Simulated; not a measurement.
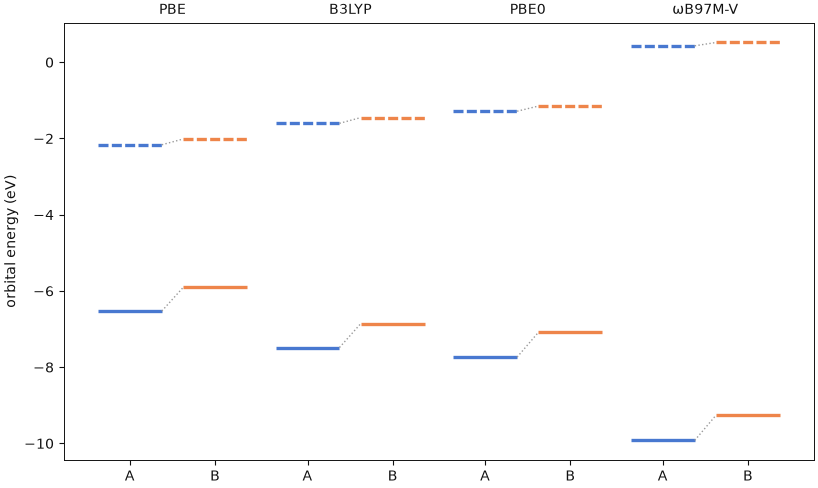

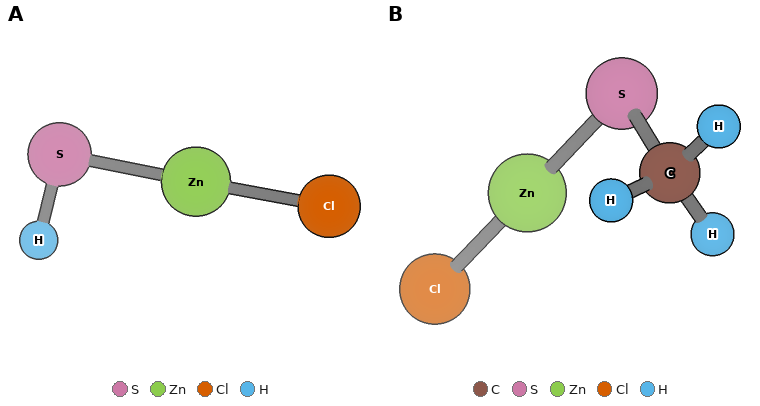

One change: A, ZnHSCl (SMILES [SH][Zn][Cl]), becomes B, CH₃ClSZn (SMILES C[S][Zn][Cl]). H on S is replaced by CH₃. HOMO (solid) and LUMO (dashed) computed in def2-TZVPP at PBE0-D4/def2-TZVP geometries, both minima by their frequencies, gas phase. Empty levels above zero depend strongly on the basis.

### What does the change do to HOMO and LUMO?

PBE: the HOMO rises by 0.62 eV, the LUMO rises by 0.15 eV, and the separation goes from 4.36 to 3.89 eV. B3LYP: the HOMO rises by 0.63 eV, the LUMO rises by 0.15 eV, and the separation goes from 5.88 to 5.40 eV. PBE0: the HOMO rises by 0.65 eV, the LUMO rises by 0.14 eV, and the separation goes from 6.45 to 5.94 eV. ωB97M-V: the HOMO rises by 0.66 eV, the LUMO rises by 0.09 eV, and the separation goes from 10.35 to 9.78 eV.

### Do the functionals agree on the effect?

They agree on the direction for both levels; the HOMO shift lies between 0.62 and 0.66 eV and the LUMO shift between 0.09 and 0.15 eV, while the separations themselves differ by up to 6.0 eV between functionals.

Note: one conformer of each flexible molecule.
